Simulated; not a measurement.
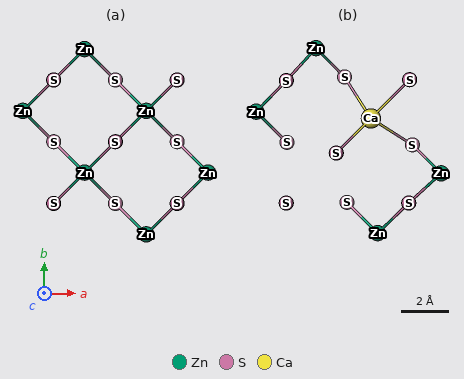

Left: perfect ZnS. Right: the same region with a pair of point defects, after relaxing the atoms in a supercell of 64 sites. Style: ball-and-stick. Shown: the atoms within 4.6 Å of one point, in a slice 4.2 Å thick across the line of sight, along the c axis.

These are results of DFT, PBEsol, PAW, plane waves, not measurements. Settings: plane-wave cutoff 420 eV; k-point mesh 1 × 1 × 1; mesh shifted by (0.25, 0.25, 0.25); no spin polarisation. Fermi-Dirac smearing of 0.01 eV. The axes drawn are those of the host's conventional cell.

Q: What kind of defect was made?

A: A zinc atom is replaced by calcium and a zinc atom is taken out (a vacancy), the two sites 3.8 Å apart.

The charge state of the cell is 0.

Q: What does the relaxation do around it?

A: In the host the Zn atom has 4 S at 2.32 Å; the Ca atom ends with 4 S at 2.59 to 2.71 Å. Around the empty Zn site the host had 4 S at 2.32 Å; after relaxation the nearest atoms are 4 S at 1.95 to 2.33 Å. Of the host's atoms, a sulfur atom moves furthest from its site, by 0.72 Å. The Ca atom itself moves 0.47 Å from where it was put.

Cost: the PBEsol relaxation behind this (63 atoms in its input) needed 33 s of wall time on one NVIDIA H100 GPU, with 4 threads of AMD EPYC 7R13. Command: `dft run in.yaml --threads 4 --pin off --max-ram 61750MiB --runs-dir r --events-out ev --progress --plain --backend cuda --devices 0, --max-vram 37GiB`. The machine was shared, so the time is rough. The program was a development build.
